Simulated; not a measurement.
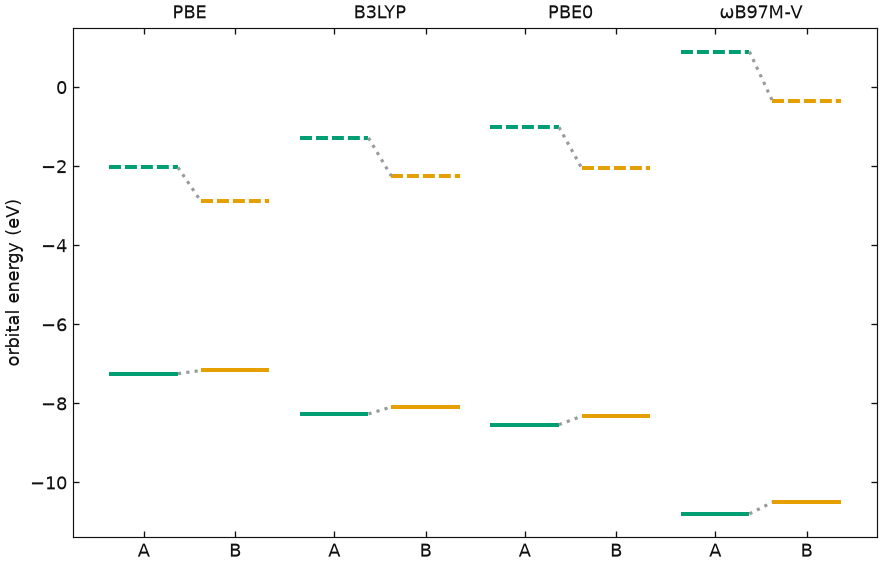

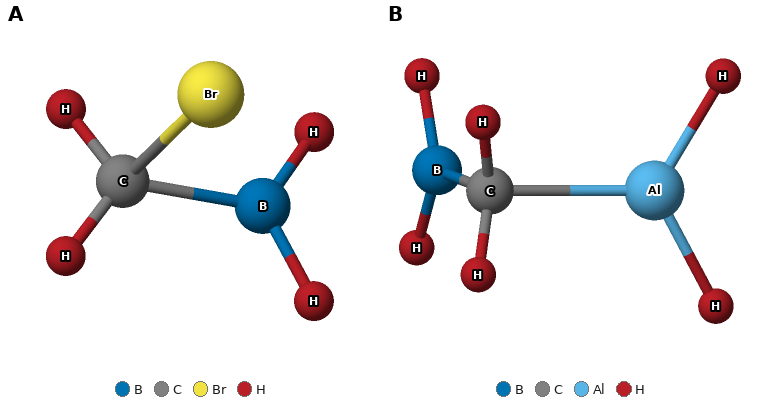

One change: A, CH₄BBr (SMILES BCBr), becomes B, CH₆AlB (SMILES B[CH2][AlH2]). Br on C is replaced by AlH₂. HOMO (solid) and LUMO (dashed) computed in def2-TZVPP at PBE0-D4/def2-TZVP geometries, both minima by their frequencies, gas phase. Empty levels above zero depend strongly on the basis.

**What does the change do to HOMO and LUMO?**

PBE: the HOMO rises by 0.08 eV, the LUMO falls by 0.85 eV, and the separation goes from 5.22 to 4.28 eV. B3LYP: the HOMO rises by 0.18 eV, the LUMO falls by 0.97 eV, and the separation goes from 6.98 to 5.84 eV. PBE0: the HOMO rises by 0.21 eV, the LUMO falls by 1.04 eV, and the separation goes from 7.52 to 6.27 eV. ωB97M-V: the HOMO rises by 0.29 eV, the LUMO falls by 1.24 eV, and the separation goes from 11.69 to 10.16 eV.

**Do the functionals agree on the effect?**

They agree on the direction for both levels; the HOMO shift lies between 0.08 and 0.29 eV and the LUMO shift between −1.24 and −0.85 eV, while the separations themselves differ by up to 6.5 eV between functionals.
